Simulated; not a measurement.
# H2O on Al(100), hollow start, 2x2 cell: work function, bands and core levels, part 4 of 4

Wanted: core-level shifts and unfolded surface bands for H2O on Al(100), hollow start, 2x2 cell.

DFT, PBE, plane-wave PAW, default files, scalar-relativistic.

So far, work function, upper face (eV): step 2 (the clean face) 4.27; step 3 (relaxation) 3.33.

### Step 4. Layer-resolved bands, DOS and potential (continued)

The intensity has structure finer than the step of the table below, so its rows give means over 2 eV, whole bins alone (the curve runs from -25.2 to 1.43 eV). Peaks (eV: height): O K -10.9: 76.0, -7.8: 100.0, -6.3: 89.3; O K, E along x -10.9: 114, -7.8: 115; O K, E along y -10.9: 111, -7.8: 119; O K, E along z -6.2: 198; Al K-beta -0.8: 99.9.

Shapes are the site's partial DOS without matrix elements, which overweights lines from ligand s bands. The intensity by emission energy less the core level's binding energy, zero at the Fermi level; means over each step; 7 of 9 lines; values in % of the unpolarised maximum:

| emission energy less the core level's binding energy (eV) | O K | O K, E along x | O K, E along y | O K, E along z | Al K-beta | Al K-beta, E along x | Al K-beta, E along y |
| --- | --- | --- | --- | --- | --- | --- | --- |
| -24 | 1.35 | 1.92 | 1.97 | 0.173 | 0.386 | 0.267 | 0.268 |
| -22 | 1.16 | 1.61 | 1.65 | 0.218 | 0.417 | 0.327 | 0.328 |
| -20 | 0.635 | 0.810 | 0.812 | 0.284 | 0.424 | 0.411 | 0.411 |
| -18 | 0.778 | 0.975 | 0.967 | 0.392 | 0.559 | 0.564 | 0.564 |
| -16 | 1.30 | 1.66 | 1.64 | 0.579 | 0.825 | 0.841 | 0.841 |
| -14 | 3.06 | 4.16 | 4.08 | 0.950 | 1.41 | 1.45 | 1.44 |
| -12 | 23.2 | 34.3 | 33.4 | 1.90 | 3.59 | 3.68 | 3.67 |
| -10 | 38.9 | 55.7 | 54.4 | 6.69 | 16.9 | 17.4 | 17.4 |
| -8 | 64.0 | 70.6 | 72.5 | 48.9 | 39.2 | 40.1 | 40.1 |
| -6 | 66.4 | 28.5 | 29.2 | 141 | 56.5 | 58.1 | 58.2 |
| -4 | 14.3 | 5.15 | 5.24 | 32.7 | 71.3 | 76.0 | 76.0 |
| -2 | 6.40 | 3.19 | 3.23 | 12.8 | 92.2 | 92.1 | 92.1 |
| 0 | 2.90 | 1.86 | 1.88 | 4.89 | 53.9 | 49.6 | 49.6 |

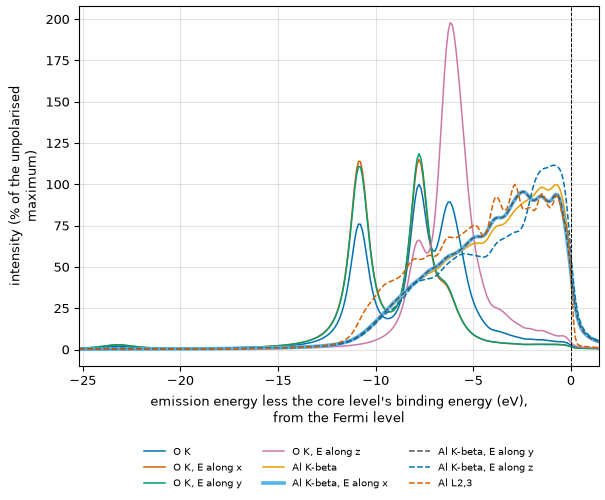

Intensity, plotted against emission energy less the core level's binding energy.

Window up to 3.1 eV. Shell moments, by row:

| element | shell | occupied states an atom | centre of occupied part (eV) | rms width of occupied part (eV) | centre up to the window's top (eV) | rms width up to the window's top (eV) |
| --- | --- | --- | --- | --- | --- | --- |
| H | 1s | 0.5887 | -14.88 | 6.831 | -9.334 | 9.771 |
| O | 2s | 1.655 | -20.8 | 5.953 | -19.14 | 8.243 |
| O | 2p | 4.951 | -7.981 | 2.837 | -7.665 | 3.289 |
| Al | 3s | 0.9813 | -4.648 | 2.943 | -2.866 | 3.788 |
| Al | 3p | 1.983 | -3.988 | 2.797 | -2.087 | 3.531 |

Shapes are the site's partial DOS without matrix elements, which overweights lines from ligand s bands. Emission peaks, by row:

| line | energy (eV) | height (%) |
| --- | --- | --- |
| O K | -10.85 | 76.41 |
| O K | -7.8 | 100 |
| O K | -6.25 | 89.61 |
| O K, E along x | -10.85 | 114.6 |
| O K, E along x | -7.75 | 115.2 |
| O K, E along y | -10.85 | 111.4 |
| O K, E along y | -7.75 | 118.6 |
| O K, E along z | -7.8 | 66.4 |
| O K, E along z | -6.15 | 198.3 |
| Al K-beta | -1.5 | 98.24 |
| Al K-beta | -0.75 | 100 |
| Al K-beta, E along x | -2.45 | 95.58 |
| Al K-beta, E along x | -1.5 | 92.9 |
| Al K-beta, E along x | -0.75 | 94.11 |
| Al K-beta, E along y | -2.45 | 95.57 |
| Al K-beta, E along y | -1.5 | 92.89 |
| Al K-beta, E along y | -0.75 | 94.11 |
| Al K-beta, E along z | -5.45 | 57.99 |
| Al K-beta, E along z | -0.85 | 111.6 |
| Al L2,3 | -7.2 | 57.14 |
| Al L2,3 | -6.2 | 68.18 |
| Al L2,3 | -4.9 | 75.39 |
| Al L2,3 | -3.8 | 92.69 |
| Al L2,3 | -2.85 | 100 |
| Al L2,3 | -2.15 | 85.99 |
| Al L2,3 | -1.5 | 94.42 |
| Al L2,3 | -0.7 | 93.64 |

The broadened DOS, unweighted empty DOS by E, zero at the Fermi level; read off at these points:

| E (eV) | broadened DOS, unweighted empty DOS (states/eV/cell) |
| --- | --- |
| -0.93 | 8.1e-5 |
| -0.72 | 0.00363 |
| -0.53 | 0.0714 |
| -0.33 | 0.633 |
| -0.12 | 2.66 |
| -0.03 | 4.23 |
| 0.07 | 5.82 |
| 0.28 | 8.02 |
| 0.47 | 9.00 |
| 0.68 | 9.38 |
| 0.88 | 9.20 |
| 1.07 | 9.07 |
| 1.27 | 9.69 |
| 1.48 | 11.2 |
| 1.68 | 12.1 |
| 1.88 | 11.2 |
| 2.08 | 9.57 |
| 2.27 | 9.41 |
| 2.48 | 10.7 |

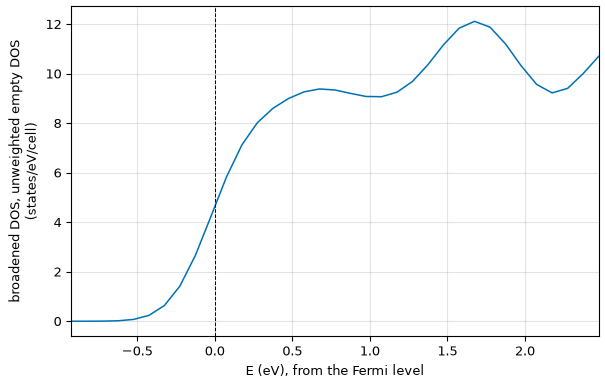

Broadened DOS, unweighted empty DOS, plotted against E.

Recipe: projected DOS times atomic cross section and asymmetry factor (unpolarised light, 90° from the beam), occupied states only, Fermi edge at 20 K, a Lorentzian width of 0.2 eV growing by 0.08 eV per eV of binding energy, and a resolution of 0.35 eV. Each atom is damped by exp[−depth/(λ cos θ)], θ = 0° from the normal, λ from the universal curve. Curves are cut 10 eV under the photon energy, above any shell that the free atom's threshold puts out of reach, or at the lower edge of the window: 11.2 eV at 21.2 eV, 25.2 eV at 100 eV, 25.2 eV at 1486.7 eV, 25.2 eV at 2150 eV and 25.2 eV at 8047.8 eV. Matrix elements of the solid and inelastic losses aren't modelled, nor non-dipole terms, which matter above 3 keV.

Share of each shell in the spectrum's area (%), by photon energy:

| shell | 21.2 eV | 100 eV | 1486.7 eV | 2150 eV | 8047.8 eV |
| --- | --- | --- | --- | --- | --- |
| H 1s | 9.3 | 0.9 | 0.0 | 0.0 | 0.0 |
| O 2s | 0.0 | 16.0 | 19.2 | 17.8 | 13.2 |
| O 2p | 72.8 | 49.6 | 3.0 | 1.9 | 0.4 |
| Al 3s | 11.4 | 14.0 | 65.3 | 71.0 | 83.6 |
| Al 3p | 6.5 | 19.6 | 12.4 | 9.3 | 2.8 |

Regions along c: top from 14.7 to 21.9 Å, middle from 10.2 to 14.7 Å, bottom from 3.5 to 10.2 Å.

States with weight above 0.08 nearest the zero at M of the zone, within the window kept, -8.0 to 3.4 eV (levels that the program groups as degenerate share a row):

| E (eV) | weight, total | weight, top | weight, middle | weight, bottom |
| --- | --- | --- | --- | --- |
| -1.32 | 1.00 | 0.06 | 0.61 | 0.33 |
| -1.24 | 1.00 | 0.04 | 0.74 | 0.22 |
| -0.55 | 0.99 | 0.16 | 0.42 | 0.41 |
| -0.38 | 0.99 | 0.28 | 0.38 | 0.33 |
| -0.38 | 0.99 | 0.28 | 0.38 | 0.33 |
| -0.10 | 0.26 | 0.05 | 0.09 | 0.12 |
| -0.10 | 0.74 | 0.15 | 0.25 | 0.34 |
| 0.95 | 1.00 | 0.26 | 0.37 | 0.37 |
| 1.33 | 0.92 | 0.25 | 0.36 | 0.31 |
| 1.43 | 0.99 | 0.26 | 0.35 | 0.38 |

States with weight above 0.08 nearest the zero at Γ of the zone, within the window kept, -8.0 to 3.4 eV (levels that the program groups as degenerate share a row):

| E (eV) | weight, total | weight, top | weight, middle | weight, bottom |
| --- | --- | --- | --- | --- |
| -3.99 | 0.51 | 0.14 | 0.15 | 0.22 |
| -3.79 | 0.44 | 0.12 | 0.13 | 0.20 |
| -2.24 | 0.40 | 0.11 | 0.12 | 0.16 |
| -2.02 | 0.51 | 0.15 | 0.17 | 0.20 |
| 0.70 | 0.27 | 0.13 | 0.06 | 0.08 |
| 0.74 | 0.62 | 0.24 | 0.16 | 0.21 |
| 2.27 | 0.83 | 0.43 | 0.12 | 0.25 |
| 2.56 | 0.09 | 0.06 | 0.01 | 0.02 |
| 3.33 | 0.10 | 0.04 | 0.01 | 0.02 |
| 3.35 | 0.83 | 0.26 | 0.05 | 0.18 |

States with weight above 0.08 nearest the zero at X of the zone, within the window kept, -8.0 to 3.4 eV (levels that the program groups as degenerate share a row):

| E (eV) | weight, total | weight, top | weight, middle | weight, bottom |
| --- | --- | --- | --- | --- |
| -1.94 | 0.52 | 0.12 | 0.21 | 0.18 |
| -1.91 | 0.45 | 0.11 | 0.18 | 0.16 |
| -0.10 | 0.12 | 0.04 | 0.04 | 0.05 |
| -0.10 | 0.37 | 0.12 | 0.11 | 0.15 |
| 0.19 | 0.46 | 0.10 | 0.14 | 0.22 |
| 0.68 | 0.50 | 0.14 | 0.16 | 0.21 |
| 0.70 | 0.35 | 0.10 | 0.11 | 0.14 |
| 0.74 | 0.17 | 0.05 | 0.05 | 0.07 |
| 1.58 | 0.50 | 0.13 | 0.16 | 0.21 |
| 1.93 | 0.41 | 0.12 | 0.14 | 0.15 |

The largest force component on a free atom is 0.104 eV/Å, so the geometry isn't quite at rest for these settings. The work function differs by 0.04 eV from that of the relaxation's coarser mesh, a measure of the mesh error. At the Fermi level the DOS is 9.61 states/eV a cell, and on the broadened curves Al 3p holds 68 % of the total there.

### Step 5. Core holes

XPS shifts tell sites apart. Each chosen atom gets a core hole in a self-consistent pass of its own.

input.yaml

```yaml
crystal:
  lattice:
    - [5.713422792, 0.0, 0.0]
    - [0.0, 5.713422792, 0.0]
    - [0.0, 0.0, 24.78]
  atoms:
    - { symbol: H, position: [0.4759680226, 0.2194848513, 0.7243261334] }
    - { symbol: H, position: [0.2822618901, 0.0287206864, 0.7243755037] }
    - { symbol: O_h, position: [0.4529635988, 0.0491117205, 0.7217471734] }
    - { symbol: Al, position: [-0.0100093646, -0.0029333571, 0.6284186855] }
    - { symbol: Al_h, position: [0.498267088, 0.0020850618, 0.6348194709] }
    - { symbol: Al_h, position: [0.0014629134, 0.4984429113, 0.6305078937] }
    - { symbol: Al, position: [0.5028039355, 0.5106780263, 0.628413998] }
    - { symbol: Al, position: [0.2507198719, 0.2493752514, 0.5481772675] }
    - { symbol: Al, position: [0.7491632994, 0.2505622121, 0.5471997254] }
    - { symbol: Al, position: [0.2494857223, 0.7508876243, 0.5471508277] }
    - { symbol: Al, position: [0.750462454, 0.7496202383, 0.546304912] }
    - { symbol: Al_h, position: [0.0, 0.0, 0.465698144] }
    - { symbol: Al, position: [0.5, 0.0, 0.465698144] }
    - { symbol: Al, position: [0.0, 0.5, 0.465698144] }
    - { symbol: Al, position: [0.5, 0.5, 0.465698144] }
    - { symbol: Al, position: [0.25, 0.25, 0.384180791] }
    - { symbol: Al, position: [0.75, 0.25, 0.384180791] }
    - { symbol: Al, position: [0.25, 0.75, 0.384180791] }
    - { symbol: Al, position: [0.75, 0.75, 0.384180791] }
    - { symbol: Al, position: [0.0, 0.0, 0.302663438] }
    - { symbol: Al, position: [0.5, 0.0, 0.302663438] }
    - { symbol: Al, position: [0.0, 0.5, 0.302663438] }
    - { symbol: Al, position: [0.5, 0.5, 0.302663438] }
kpoints:
  mp_grid: { grid: [8, 8, 1] }
scf:
  occupations: { method: fermi_dirac, width: 0.05 }
  n_extra_bands: 17
hamiltonian:
  xc: pbe
  pseudopotentials: { kind: paw }
output:
  forces: true
  write_potential: true
  volumetric_format: []
  core_levels:
    shells: { O_h: "1s", Al_h: "2p" }
    counted_from: fermi_level
    add_spin: always
efield:
  axis: 3
  dipole_correction: true
```

The run is started by

```
> dft run input.yaml --threads 4 --pin off --max-ram 12288MiB --backend cpu --events-out ev --progress --plain --runs-dir out
```

Numbers of over 12 decimals in the logs are rounded to 6 here.

The program printed:

```text
[...]
Crystal: 23 atoms, lattice volume = 808.898 Å³
Basis set: ecut = 420 eV, 15903 PW (Γ), exchange–correlation on 80×80×360 points (8 copies of the dense FFT grid, shifted against one another)
Bands: 51, of which v1, the nominal top of the filled ones, is band 34 counted from 1 (33 counted from 0)
Symmetry: 1 space group operations
[...]
k-points: 34 of 64 (time reversal used)
[...]
SCF iter   1: F=—  HF=-11345.664088 eV  |F-HF|=—  |Δ(HF+E_count)|=         —  Δρ=1.50e-3  dr2=2.33e-1  ethr=1.77e-3  p=0.113 e·Å  D=2.53e-2 V/Å  ΔV_dip=-0.63 eV  dr2_dipole=9.68e-2  V_vac-E_F(+/−)=3.50/4.13 eV  ⟨swp⟩=9.8  Hψ=10724  notcnv=0  defer=52
[...]
SCF iter   7: F=-11345.655126 eV  HF=-11345.655126 eV  |F-HF|=8.89e-9  |Δ(HF+E_count)|=   2.43e-7  Δρ=9.68e-7  dr2=1.94e-8  ethr=1.47e-10  p=0.181 e·Å  D=4.06e-2 V/Å  ΔV_dip=-1.01 eV  dr2_dipole=1.43e-10  V_vac-E_F(+/−)=3.29/4.29 eV  ⟨swp⟩=33.4  Hψ=17846  notcnv=0
SCF 1 converged in 7 iterations: F = -11345.655126 eV  dr2 = 1.94e-8
[...]
── core hole 1/4: 1s of O_h 2 ──
── 1s of O_h 2: 532.808 eV over the cell without the hole, in 17 iterations ──
── core hole 2/4: 2p of Al_h 4 ──
── 2p of Al_h 4: 73.297 eV over the cell without the hole, in 11 iterations ──
── core hole 3/4: 2p of Al_h 5 ──
── 2p of Al_h 5: 72.872 eV over the cell without the hole, in 10 iterations ──
── core hole 4/4: 2p of Al_h 11 ──
── 2p of Al_h 11: 72.885 eV over the cell without the hole, in 9 iterations ──
SCF converged after 7 iterations
Free energy (F): -11345.655126 eV
[...]
Internal energy: -11345.574630 eV  (E = F + TS)
E sigma→0 (E₀):  -11345.614878 eV
Entropy (-TS):   -0.080496 eV (-3.500 meV/atom)
Fermi energy:    1.244977 eV
Dipole field:    D = 0.040605 V/Å  (p = 0.181513 e·Å, saw-weighted, corrected)
Work function:   Φ+ = 3.2885 eV   Φ− = 4.2946 eV
[...]
--- Forces (eV/Å), atoms counted from 1 ---
  atom   1  H        0.00254935    -0.00320419     0.00090721
  atom   2  H        0.00656743    -0.00171720     0.00246770
  atom   3  O_h     -0.00998685     0.00291727     0.02288448
  atom   4  Al       0.00289684     0.00388821    -0.03586319
  atom   5  Al_h     0.00171935    -0.00044110    -0.02785480
  atom   6  Al_h     0.00633724    -0.00675983    -0.00705388
  atom   7  Al      -0.00299574    -0.00303984    -0.03760565
  atom   8  Al      -0.00142213     0.00088519     0.10306486
  atom   9  Al       0.00220312    -0.00680654     0.10378494
  atom  10  Al       0.00683283    -0.00171866     0.10404486
  atom  11  Al      -0.00543874     0.00521980     0.10225716
  atom  12  Al_h     0.02547753     0.02540022    -0.03434158
  atom  13  Al      -0.01489280     0.01564156     0.04244595
  atom  14  Al       0.01354928    -0.01418184     0.01213715
  atom  15  Al      -0.02359527    -0.02628523    -0.03420628
  atom  16  Al       0.00152926    -0.00146915     0.03668088
  atom  17  Al      -0.00569187     0.00706527     0.03493986
  atom  18  Al      -0.00710760     0.00573879     0.03502436
  atom  19  Al       0.00281308    -0.00262799     0.03824324
  atom  20  Al      -0.00134481    -0.00128813    -0.12529047
  atom  21  Al      -0.00078439     0.00077956    -0.09032035
  atom  22  Al      -0.00053062     0.00048260    -0.12106498
  atom  23  Al       0.00135835     0.00153639    -0.12529913
  max |Σ_I F_I| component: 4.28e-5 eV/Å
--- Band table (eV; the first three rows and the last of 34) ---
  k-point 0: bands = [... 30 lower, -0.0722, 0.0015, 0.6934, 0.8655, 0.8698, 1.1419, 1.1421, 1.4381, ... 13 higher]
  k-point 1: bands = [... 30 lower, 0.3307, 0.4024, 0.5806, 0.6202, 0.6796, 1.3603, 1.3808, 1.7288, ... 13 higher]
  k-point 2: bands = [... 30 lower, -0.3023, -0.1302, 1.2422, 1.3567, 1.5675, 1.6231, 1.7693, 1.7855, ... 13 higher]
  k-point 33: bands = [... 30 lower, 1.1608, 1.5349, 1.5420, 1.5459, 1.6003, 1.6278, 2.1351, 2.1416, ... 13 higher]
--- Core levels from the Fermi level (as output.core_levels.counted_from types it; a hole's nearest image at 5.7 Å) ---
  the holes have spin, as output.core_levels.add_spin types it
  atom         alike  shell      binding/eV   shift/eV difference/eV images/eV   SCF
  O_h 2            1     1s         532.808     +0.000       532.808         –    17
  Al_h 4           1     2p          73.297     +0.000        73.297         –    11
  Al_h 5           1     2p          72.872     -0.425        72.872         –    10
  Al_h 11          1     2p          72.885     -0.413        72.885         –     9
  the dataset of O_h with a 1s hole: scattering error 0.001 eV (0.001 eV in the local channel); free atom: scalar-relativistic, large and small components
  the dataset of Al_h with a 2p hole: scattering error 0.001 eV (0.004 eV in the local channel); free atom: scalar-relativistic, large and small components
  the two lines of Al_h's 2p: 2p1/2 +0.276 eV and 2p3/2 -0.138 eV off its levels, 1 : 2 in strength
```

The job ended after 7.9 min (4 threads of AMD EPYC 7R32 (Zen 2), shared host; peak memory 2.9 GiB; 31 min of CPU time).

Levels are total-energy differences with one electron taken from the core. The electron goes to the Fermi level, so the difference is a binding energy from E_F. The hole's nearest image is 5.7 Å away.

| atom | region | shell | level (eV) | shift (eV) | potential at nucleus, shift (V) | j lines (eV) | doubts |
| --- | --- | --- | --- | --- | --- | --- | --- |
| O3 | adsorbate | 1s | 532.81 | - | +0.00 | - | - |
| Al5 | layer 1 | 2p | 73.30 | +0.41 | +0.74 | 73.57 / 73.16 | - |
| Al6 | layer 1 | 2p | 72.87 | -0.01 | +0.17 | 73.15 / 72.73 | - |
| Al12 | layer 3 | 2p | 72.88 | +0.00 | +0.00 | 73.16 / 72.75 | - |

Levels of p, d and f shells are means over their two j lines, weighted by degeneracy; the splitting comes from the atom's own solve. Shifts count from the last listed atom of each element. A higher potential at the nucleus binds core electrons more tightly, so that column is a rough initial-state shift.

The intensity has structure finer than the step of the table below, so its rows give means over 0.2 eV, whole bins alone (the curve runs from 71.2 to 75.1 eV). Peaks (eV: height): 72.74: 99.9, 73.16: 100.

The Al 2p lines of the listed atoms alone (other atoms of the cell aren't counted), as Gaussians 0.3 eV wide, no depth weighting. Table of intensity by Al 2p level; means over each step:

| Al 2p level (eV) | intensity (%) |
| --- | --- |
| 72.0 | 0 |
| 72.2 | 0.0464 |
| 72.4 | 4.76 |
| 72.6 | 55.2 |
| 72.8 | 85.8 |
| 73.0 | 65.1 |
| 73.2 | 86.9 |
| 73.4 | 30.9 |
| 73.6 | 22.7 |
| 73.8 | 6.21 |
| 74.0 | 0.209 |
| 74.2 | 7.6e-4 |

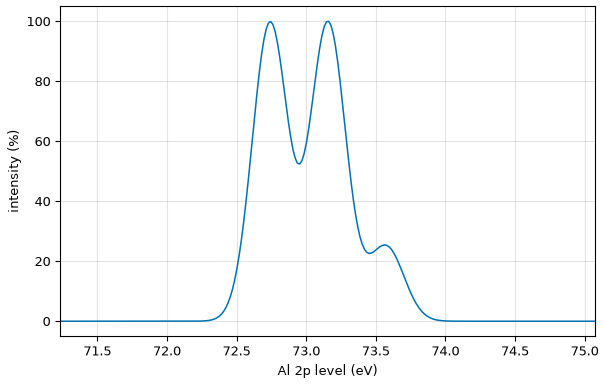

Intensity, plotted against Al 2p level.

### Step 6. Summary of results

```json
{
 "work function": "3.29 eV (other face 4.29 eV)",
 "change from the clean face": "-0.99 eV",
 "Al core shifts among the listed atoms, from the last listed one": "-0.01 to +0.41 eV"
}
```

The Fermi level of H2O on Al(100), hollow start, 2x2 cell lies 3.29 eV (other face 4.29 eV) below the vacuum, a change of -0.99 eV from the clean face. Only the strongest levels a point were stored, too few to count surface states. The group slid 1.6 Å sideways from its starting site. After relaxation O3 stands 2.26 Å above the top layer, bonded to 1 Al atom at 2.19 Å. The bare lower face differs from the lower face of the clean 1×1 slab by 0.01 eV, a measure of the error from mesh and slab. Core shifts: Al -0.01 to +0.41 eV. Among the sites run, the most bound Al 2p level is that of Al5 (layer 1), bonded to 8 Al and 1 O; the least bound, 0.43 eV shallower, that of Al6 (layer 1), bonded to 8 Al. At 21.2 eV the valence spectrum has its highest listed peaks within 10.8 eV at 6.2 eV (O 2p) and 7.8 eV (O 2p). At 1486.7 eV the valence spectrum has its highest listed peaks within 13 eV at 0.8 eV (Al 3s), 1.5 eV (Al 3s), 2.9 eV (Al 3s), 3.8 eV (Al 3s) and 6.2 eV (Al 3s). The shell named is the one with most of the intensity, cross sections included, not always the one with most states there. In the main run, from 1486.7 eV towards hard X-rays the Al 3s share grows by 18 points, as its cross section falls more slowly with photon energy than those of the shells it gains on. The slab's own atoms span 8.2 Å, so bulk bands appear as a few quantum-well levels, and states of the two faces can mix.

[Logs are printed without paths, hosts, clocks, repeated set-up lines and the standing remarks that a program may print on its own settings, such as how far it seeks lower states.]

[Hosts, paths, dates, database ids (printed as entryN), source tags and the programs' standing remarks are cut or masked in the printed files.]

[Maps of the electrostatic potential energy from the program leave out the sawtooth potential of an applied field or a dipole correction, so their vacuum need not be flat; work functions include it.]
